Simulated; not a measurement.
## Single-point calculation of Rb$_{2}$FeCl$_{6}$F (part 1 of 3)

System: Rb$_{2}$FeCl$_{6}$F (Fm-3m, 10 atoms in the cell).
Method: DFT, PBE, plane waves, PAW, no spin polarisation.

The structure is a generated one, with these elements put on the sites of a known structure type; it need not be a known phase. Figures and captions count atoms from 1; the log counts them from 0 in places.

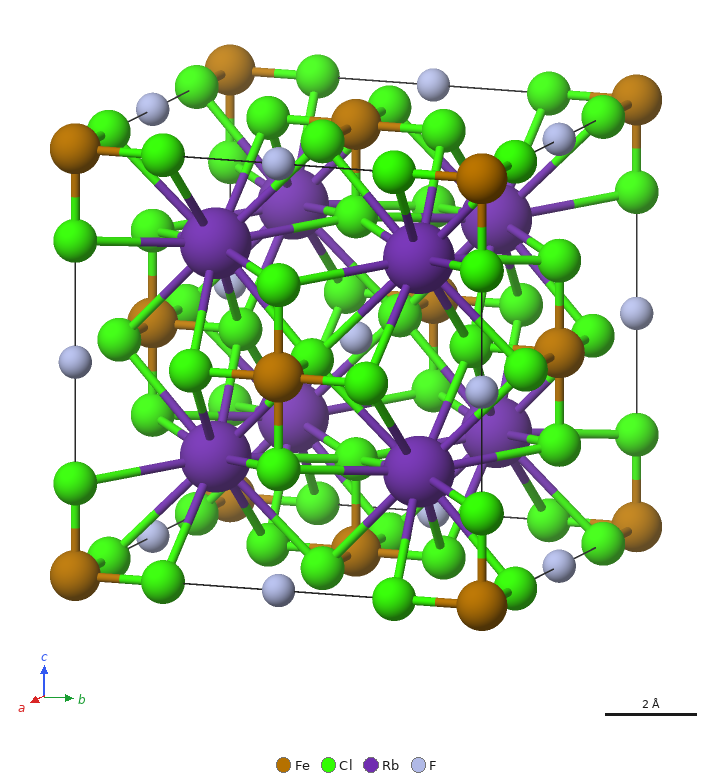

*The input geometry (ball-and-stick view of the cell 4 times as large as that of the calculation, set on its symmetry axes, seen slightly off an axis).*

Results in brief

| quantity | value |
| --- | --- |
| outcome | converged |
| space group (tolerance 0.01 Å) | Fm-3m (225) |
| electrons treated | 83 |
| free energy | −18306.2520 eV |
| Fermi energy | 3.834 eV |
| pressure | 11.05 GPa |
| largest force (length of the vector) | 3.110 eV/Å |
| hardware | 1 thread of Arm Neoverse V1, 24 GiB of memory available, shared host |
| wall time | 63 s |
| peak memory | 0.53 GiB |

Remarks

Settings chosen away from the usual ones: accuracy set to medium; scf.occupations.method set to methfessel_paxton (from fermi_dirac); scf.occupations.width set to 0.01 (from 0.0145); scf.lower_state_search set to light. The electronic state found may not be the lowest one. The run has no spin polarisation, so a magnetic state may lie lower. The cell is under a pressure of 11.1 GPa at this level, so it is not at its equilibrium volume.

The input
```yaml
crystal:
  lattice:
    - [0.0, 4.810508, 4.810508]
    - [4.810508, 0.0, 4.810508]
    - [4.810508, 4.810508, 0.0]
  atoms:
    - { symbol: Fe, position: [0.0, 0.0, 0.0] }
    - { symbol: Cl, position: [0.7843, 0.2157, 0.2157] }
    - { symbol: Cl, position: [0.2157, 0.7843, 0.2157] }
    - { symbol: Cl, position: [0.2157, 0.7843, 0.7843] }
    - { symbol: Cl, position: [0.7843, 0.2157, 0.7843] }
    - { symbol: Cl, position: [0.2157, 0.2157, 0.7843] }
    - { symbol: Cl, position: [0.7843, 0.7843, 0.2157] }
    - { symbol: Rb, position: [0.25, 0.25, 0.25] }
    - { symbol: Rb, position: [0.75, 0.75, 0.75] }
    - { symbol: F, position: [0.5, 0.5, 0.5] }
  symmetry: { tolerance: 0.0003 }
kpoints:
  mp_grid: { grid: [3, 3, 3], shift: [0, 0, 0] }
magnetization:
  spin_polarized: false
scf:
  occupations: { method: methfessel_paxton, width: 0.01 }
  lower_state_search: light
hamiltonian:
  pseudopotentials: { kind: paw }
  xc: pbe
basis:
  ecutwfc: 420
output:
  forces: true
  stress: true
  eigenvalues: true
  write_density: true
  write_potential: true
  elf: true
  volumetric_format: npy
accuracy: medium
```

Launched with:
```bash
dft run input.yaml --threads 1 --pin off --max-ram 2560MiB --backend cpu --events-out ev --progress --plain --runs-dir out
```

The program's output
```
Engine: dft, aarch64-unknown-linux-gnu
Pseudopotentials: kind: paw
Pseudopotential: Fe, paw, valence charge 16, recommended cutoff 420 eV (normal), Fe.paw
Pseudopotential: Cl, paw, valence charge 7, recommended cutoff 420 eV (normal), Cl.paw
Pseudopotential: Rb, paw, valence charge 9, recommended cutoff 420 eV (normal), Rb.paw
Pseudopotential: F, paw, valence charge 7, recommended cutoff 420 eV (normal), F.paw
Functional definition: PBE
  parameter kappa = 0.804
  parameter beta = 0.06672455060314922
  exchange = pbe_x(kappa = kappa, mu = beta*pi^2/3)
  correlation = pbe_c(beta = beta)
Crystal: 10 atoms, lattice volume = 222.640 Å³
Basis set: ecut = 420 eV, 4285 PW (Γ), exchange–correlation on 96×96×96 points (8 copies of the dense FFT grid, shifted against one another)
Bands: 52, of which v1, the nominal top of the filled ones, is band 42 counted from 1 (41 counted from 0)
Symmetry: 48 space group operations
Space group: Fm-3m (ITA 225), of the structure as read, at distance tolerance 1.8e-3 Å
k-points: 4 of 27
Non-local potential: Fe, projectors of the file, l = 0: 3, l = 1: 2, l = 2: 3, l = 3: 1
Non-local potential: Cl, projectors of the file, l = 0: 2, l = 1: 2, l = 2: 2
Non-local potential: Rb, projectors of the file, l = 0: 3, l = 1: 2, l = 2: 2
Non-local potential: F, projectors of the file, l = 0: 2, l = 1: 2, l = 2: 1
PAW form: soft (Blöchl's): semilocal exchange-correlation on the pseudo side does not see the compensation charge
PAW one-centre angular grid: Fe, 590 points (default); XC on 64 Gauss nodes
PAW one-centre angular grid: Cl, 110 points (default); XC on 64 Gauss nodes
PAW one-centre angular grid: Rb, 110 points (default); XC on 64 Gauss nodes
PAW one-centre angular grid: F, 110 points (default); XC on 64 Gauss nodes
Initial density: superposition of atomic densities (neutral atoms: chi_scale 0, normalization atom), corrected by the library's trained network
Initial wavefunctions: pseudopotential atomic-orbital guess
Functional: x = pbe(κ = 0.804, μ = 0.2195149727645171), c = pbe(β = 0.06672455060314922)
SCF iter   1: F=—  HF=-18306.440952 eV  |F-HF|=—  |Δ(HF+E_count)|=         —  Δρ=3.90e-2  dr2=4.47e0  ethr=1.77e-3  ⟨swp⟩=10.2  Hψ=999  notcnv=0  defer=1
preconditioner: auto → LDOS  [insulator: Δε(μ)=0.052 eV  Ē_g=11.719 eV  σ=0.010 eV  W_gap=0.72  n_scr=58 (ndim 8)  ℏωp=21.0 eV  f_vac=0.029  D(μ)=88.80/eV (n_scr^D=2276)  ε∞_Penn≈4.2  β→1.0]
SCF iter   2: F=—  HF=-18306.273362 eV  |F-HF|=—  |Δ(HF+E_count)|=   1.68e-1  S|Δr|=    0.00e0  Δρ=3.05e-2  dr2=2.92e0  ethr=1.77e-3  ⟨swp⟩=2.0  Hψ=256  notcnv=0  defer=17
SCF iter   3: F=—  HF=-18306.558704 eV  |F-HF|=—  |Δ(HF+E_count)|=   2.85e-1  S|Δr|=    0.00e0  Δρ=7.92e-2  dr2=2.03e1  ethr=1.77e-3  ⟨swp⟩=2.0  Hψ=202  notcnv=0  defer=17  recentre
SCF iter   4: F=—  HF=-18306.444516 eV  |F-HF|=—  |Δ(HF+E_count)|=   1.14e-1  S|Δr|=    0.00e0  Δρ=3.81e-2  dr2=4.42e0  ethr=1.77e-3  ⟨swp⟩=2.0  Hψ=274  notcnv=0  defer=4
SCF iter   5: F=—  HF=-18306.670815 eV  |F-HF|=—  |Δ(HF+E_count)|=   2.26e-1  S|Δr|=    0.00e0  Δρ=4.27e-2  dr2=5.47e0  ethr=1.77e-3  ⟨swp⟩=1.8  Hψ=191  notcnv=0  defer=4
SCF iter   6: F=—  HF=-18307.165263 eV  |F-HF|=—  |Δ(HF+E_count)|=   4.94e-1  S|Δr|=    0.00e0  Δρ=4.65e-2  dr2=6.96e0  ethr=1.77e-3  ⟨swp⟩=2.0  Hψ=297  notcnv=0  defer=17
SCF iter   7: F=—  HF=-18307.206666 eV  |F-HF|=—  |Δ(HF+E_count)|=   4.14e-2  S|Δr|=    0.00e0  Δρ=4.84e-2  dr2=7.15e0  ethr=1.77e-3  ⟨swp⟩=2.0  Hψ=222  notcnv=0  defer=17
SCF iter   8: F=—  HF=-18307.221813 eV  |F-HF|=—  |Δ(HF+E_count)|=   1.51e-2  S|Δr|=    0.00e0  Δρ=4.74e-2  dr2=6.99e0  ethr=1.77e-3  ⟨swp⟩=1.0  Hψ=188  notcnv=0  defer=17
SCF iter   9: F=—  HF=-18307.301872 eV  |F-HF|=—  |Δ(HF+E_count)|=   8.01e-2  S|Δr|=    0.00e0  Δρ=4.86e-2  dr2=7.34e0  ethr=1.77e-3  ⟨swp⟩=1.0  Hψ=188  notcnv=0  defer=17
SCF iter  10: F=—  HF=-18307.186487 eV  |F-HF|=—  |Δ(HF+E_count)|=   1.15e-1  S|Δr|=    0.00e0  Δρ=4.68e-2  dr2=6.80e0  ethr=1.77e-3  ⟨swp⟩=1.0  Hψ=188  notcnv=0  defer=17
SCF iter  11: F=—  HF=-18307.083625 eV  |F-HF|=—  |Δ(HF+E_count)|=   1.03e-1  S|Δr|=    0.00e0  Δρ=4.37e-2  dr2=6.09e0  ethr=1.77e-3  ⟨swp⟩=1.0  Hψ=240  notcnv=0  defer=17
SCF iter  12: F=—  HF=-18306.991680 eV  |F-HF|=—  |Δ(HF+E_count)|=   9.19e-2  S|Δr|=    0.00e0  Δρ=4.09e-2  dr2=5.42e0  ethr=1.77e-3  ⟨swp⟩=1.5  Hψ=194  notcnv=0  defer=17
SCF iter  13: F=—  HF=-18306.592079 eV  |F-HF|=—  |Δ(HF+E_count)|=   4.00e-1  S|Δr|=    0.00e0  Δρ=2.53e-2  dr2=2.39e0  ethr=1.77e-3  ⟨swp⟩=2.0  Hψ=200  notcnv=0  defer=17
SCF iter  14: F=—  HF=-18306.691610 eV  |F-HF|=—  |Δ(HF+E_count)|=   9.95e-2  S|Δr|=    0.00e0  Δρ=1.26e-1  dr2=4.71e1  ethr=1.77e-3  ⟨swp⟩=2.0  Hψ=350  notcnv=0  defer=17  recentre
SCF iter  15: F=—  HF=-18306.965430 eV  |F-HF|=—  |Δ(HF+E_count)|=   2.74e-1  S|Δr|=    0.00e0  Δρ=4.47e-2  dr2=6.11e0  ethr=1.77e-3  ⟨swp⟩=2.0  Hψ=369  notcnv=0  defer=17
SCF iter  16: F=—  HF=-18306.941166 eV  |F-HF|=—  |Δ(HF+E_count)|=   2.43e-2  S|Δr|=    0.00e0  Δρ=4.53e-2  dr2=6.20e0  ethr=1.77e-3  ⟨swp⟩=1.0  Hψ=240  notcnv=0  defer=8
SCF iter  17: F=—  HF=-18306.708677 eV  |F-HF|=—  |Δ(HF+E_count)|=   2.32e-1  S|Δr|=    0.00e0  Δρ=4.20e-2  dr2=5.27e0  ethr=1.77e-3  ⟨swp⟩=1.0  Hψ=188  notcnv=0  defer=8
SCF iter  18: F=—  HF=-18306.434282 eV  |F-HF|=—  |Δ(HF+E_count)|=   2.74e-1  S|Δr|=    0.00e0  Δρ=3.68e-2  dr2=3.93e0  ethr=1.77e-3  ⟨swp⟩=1.5  Hψ=243  notcnv=0  defer=1
SCF iter  19: F=—  HF=-18306.428915 eV  |F-HF|=—  |Δ(HF+E_count)|=   5.37e-3  S|Δr|=    0.00e0  Δρ=3.61e-2  dr2=3.82e0  ethr=1.77e-3  ⟨swp⟩=1.0  Hψ=188  notcnv=0  defer=1
SCF iter  20: F=—  HF=-18306.529019 eV  |F-HF|=—  |Δ(HF+E_count)|=   1.00e-1  S|Δr|=    0.00e0  Δρ=3.73e-2  dr2=4.21e0  ethr=1.77e-3  ⟨swp⟩=1.0  Hψ=188  notcnv=0  defer=1
SCF iter  21: F=—  HF=-18306.771591 eV  |F-HF|=—  |Δ(HF+E_count)|=   2.43e-1  S|Δr|=    0.00e0  Δρ=4.19e-2  dr2=5.36e0  ethr=1.77e-3  ⟨swp⟩=1.0  Hψ=210  notcnv=0  defer=2
SCF iter  22: F=—  HF=-18306.411930 eV  |F-HF|=—  |Δ(HF+E_count)|=   3.60e-1  S|Δr|=    0.00e0  Δρ=2.23e-2  dr2=1.71e0  ethr=1.77e-3  ⟨swp⟩=2.0  Hψ=238  notcnv=0  defer=15
SCF iter  23: F=—  HF=-18308.527576 eV  |F-HF|=—  |Δ(HF+E_count)|=    2.12e0  S|Δr|=    0.00e0  Δρ=1.60e-1  dr2=8.33e1  ethr=1.77e-3  ⟨swp⟩=2.5  Hψ=307  notcnv=0  defer=20  recentre
SCF iter  24: F=—  HF=-18307.132914 eV  |F-HF|=—  |Δ(HF+E_count)|=    1.39e0  S|Δr|=    0.00e0  Δρ=4.32e-2  dr2=6.12e0  ethr=1.77e-3  ⟨swp⟩=2.8  Hψ=398  notcnv=0  defer=17
SCF iter  25: F=—  HF=-18306.506693 eV  |F-HF|=—  |Δ(HF+E_count)|=   6.26e-1  S|Δr|=    0.00e0  Δρ=3.47e-2  dr2=3.74e0  ethr=1.77e-3  ⟨swp⟩=2.0  Hψ=271  notcnv=0  defer=6
SCF iter  26: F=—  HF=-18307.238858 eV  |F-HF|=—  |Δ(HF+E_count)|=   7.32e-1  S|Δr|=    0.00e0  Δρ=4.82e-2  dr2=7.26e0  ethr=1.77e-3  ⟨swp⟩=2.0  Hψ=299  notcnv=0  defer=13
SCF iter  27: F=—  HF=-18308.126563 eV  |F-HF|=—  |Δ(HF+E_count)|=   8.88e-1  S|Δr|=    0.00e0  Δρ=5.67e-2  dr2=1.03e1  ethr=1.77e-3  ⟨swp⟩=2.0  Hψ=292  notcnv=0  defer=20
SCF iter  28: F=—  HF=-18308.691863 eV  |F-HF|=—  |Δ(HF+E_count)|=   5.65e-1  S|Δr|=    0.00e0  Δρ=6.08e-2  dr2=1.21e1  ethr=1.77e-3  ⟨swp⟩=1.0  Hψ=210  notcnv=0  defer=20
SCF iter  29: F=—  HF=-18307.854759 eV  |F-HF|=—  |Δ(HF+E_count)|=   8.37e-1  S|Δr|=    0.00e0  Δρ=5.41e-2  dr2=9.35e0  ethr=1.77e-3  ⟨swp⟩=2.0  Hψ=256  notcnv=0  defer=20
SCF iter  30: F=—  HF=-18308.291017 eV  |F-HF|=—  |Δ(HF+E_count)|=   4.36e-1  S|Δr|=    0.00e0  Δρ=5.87e-2  dr2=1.10e1  ethr=1.77e-3  ⟨swp⟩=1.0  Hψ=210  notcnv=0  defer=20
SCF iter  31: F=—  HF=-18308.200854 eV  |F-HF|=—  |Δ(HF+E_count)|=   9.02e-2  S|Δr|=    0.00e0  Δρ=5.95e-2  dr2=1.10e1  ethr=1.77e-3  ⟨swp⟩=2.0  Hψ=228  notcnv=0  defer=20
SCF iter  32: F=—  HF=-18307.308569 eV  |F-HF|=—  |Δ(HF+E_count)|=   8.92e-1  S|Δr|=    0.00e0  Δρ=4.69e-2  dr2=7.18e0  ethr=1.77e-3  ⟨swp⟩=2.0  Hψ=263  notcnv=0  defer=20
SCF iter  33: F=—  HF=-18306.334318 eV  |F-HF|=—  |Δ(HF+E_count)|=   9.74e-1  S|Δr|=    0.00e0  Δρ=2.87e-2  dr2=2.50e0  ethr=1.77e-3  ⟨swp⟩=2.5  Hψ=328  notcnv=0  defer=19
SCF iter  34: F=—  HF=-18310.375996 eV  |F-HF|=—  |Δ(HF+E_count)|=    4.04e0  S|Δr|=    0.00e0  Δρ=1.79e-1  dr2=1.05e2  ethr=1.77e-3  ⟨swp⟩=2.8  Hψ=418  notcnv=0  defer=20  recentre
SCF iter  35: F=—  HF=-18306.797135 eV  |F-HF|=—  |Δ(HF+E_count)|=    3.58e0  S|Δr|=    0.00e0  Δρ=3.67e-2  dr2=4.69e0  ethr=1.77e-3  ⟨swp⟩=2.8  Hψ=411  notcnv=0  defer=21
SCF iter  36: F=—  HF=-18309.225314 eV  |F-HF|=—  |Δ(HF+E_count)|=    2.43e0  S|Δr|=    0.00e0  Δρ=6.42e-2  dr2=1.37e1  ethr=1.77e-3  ⟨swp⟩=3.0  Hψ=392  notcnv=0  defer=24  recentre
SCF iter  37: F=—  HF=-18310.632227 eV  |F-HF|=—  |Δ(HF+E_count)|=    1.41e0  S|Δr|=    0.00e0  Δρ=7.40e-2  dr2=1.81e1  ethr=1.77e-3  ⟨swp⟩=2.2  Hψ=351  notcnv=0  defer=20
SCF iter  38: F=—  HF=-18311.268428 eV  |F-HF|=—  |Δ(HF+E_count)|=   6.36e-1  S|Δr|=    0.00e0  Δρ=7.77e-2  dr2=2.00e1  ethr=1.77e-3  ⟨swp⟩=1.0  Hψ=240  notcnv=0  defer=20
SCF iter  39: F=—  HF=-18309.902145 eV  |F-HF|=—  |Δ(HF+E_count)|=    1.37e0  S|Δr|=    0.00e0  Δρ=6.87e-2  dr2=1.56e1  ethr=1.77e-3  ⟨swp⟩=2.0  Hψ=290  notcnv=0  defer=20
SCF iter  40: F=—  HF=-18310.119469 eV  |F-HF|=—  |Δ(HF+E_count)|=   2.17e-1  S|Δr|=    0.00e0  Δρ=6.99e-2  dr2=1.62e1  ethr=1.77e-3  ⟨swp⟩=1.0  Hψ=240  notcnv=0  defer=20
SCF iter  41: F=—  HF=-18309.716893 eV  |F-HF|=—  |Δ(HF+E_count)|=   4.03e-1  S|Δr|=    0.00e0  Δρ=6.73e-2  dr2=1.50e1  ethr=1.77e-3  ⟨swp⟩=1.0  Hψ=188  notcnv=0  defer=20
SCF iter  42: F=—  HF=-18309.563650 eV  |F-HF|=—  |Δ(HF+E_count)|=   1.53e-1  S|Δr|=    0.00e0  Δρ=6.63e-2  dr2=1.44e1  ethr=1.77e-3  ⟨swp⟩=1.0  Hψ=240  notcnv=0  defer=20
SCF iter  43: F=—  HF=-18309.043033 eV  |F-HF|=—  |Δ(HF+E_count)|=   5.21e-1  S|Δr|=    0.00e0  Δρ=5.72e-2  dr2=1.11e1  ethr=1.77e-3  ⟨swp⟩=2.0  Hψ=220  notcnv=0  defer=20
SCF iter  44: F=—  HF=-18307.676536 eV  |F-HF|=—  |Δ(HF+E_count)|=    1.37e0  S|Δr|=    0.00e0  Δρ=4.67e-2  dr2=7.70e0  ethr=1.77e-3  ⟨swp⟩=2.0  Hψ=403  notcnv=0  defer=20
SCF iter  45: F=—  HF=-18310.194967 eV  |F-HF|=—  |Δ(HF+E_count)|=    2.52e0  S|Δr|=    0.00e0  Δρ=1.86e-1  dr2=1.06e2  ethr=1.77e-3  ⟨swp⟩=3.5  Hψ=421  notcnv=0  defer=20  recentre
SCF iter  46: F=—  HF=-18307.578325 eV  |F-HF|=—  |Δ(HF+E_count)|=    2.62e0  S|Δr|=    0.00e0  Δρ=4.69e-2  dr2=7.27e0  ethr=1.77e-3  ⟨swp⟩=3.0  Hψ=415  notcnv=0  defer=21
SCF iter  47: F=—  HF=-18306.321260 eV  |F-HF|=—  |Δ(HF+E_count)|=    1.26e0  S|Δr|=    0.00e0  Δρ=7.40e-2  dr2=1.57e1  ethr=1.77e-3  ⟨swp⟩=2.8  Hψ=412  notcnv=0  defer=20
SCF iter  48: F=—  HF=-18307.047915 eV  |F-HF|=—  |Δ(HF+E_count)|=   7.27e-1  S|Δr|=    0.00e0  Δρ=3.98e-2  dr2=5.35e0  ethr=1.77e-3  ⟨swp⟩=2.0  Hψ=404  notcnv=0  defer=17
SCF iter  49: F=—  HF=-18307.765657 eV  |F-HF|=—  |Δ(HF+E_count)|=   7.18e-1  S|Δr|=    0.00e0  Δρ=5.02e-2  dr2=8.27e0  ethr=1.77e-3  ⟨swp⟩=2.0  Hψ=281  notcnv=0  defer=17
SCF iter  50: F=—  HF=-18308.691038 eV  |F-HF|=—  |Δ(HF+E_count)|=   9.25e-1  S|Δr|=    0.00e0  Δρ=6.01e-2  dr2=1.17e1  ethr=1.77e-3  ⟨swp⟩=2.0  Hψ=252  notcnv=0  defer=17
SCF iter  51: F=—  HF=-18308.632766 eV  |F-HF|=—  |Δ(HF+E_count)|=   5.83e-2  S|Δr|=    0.00e0  Δρ=6.07e-2  dr2=1.18e1  ethr=1.77e-3  ⟨swp⟩=1.0  Hψ=218  notcnv=0  defer=20
```
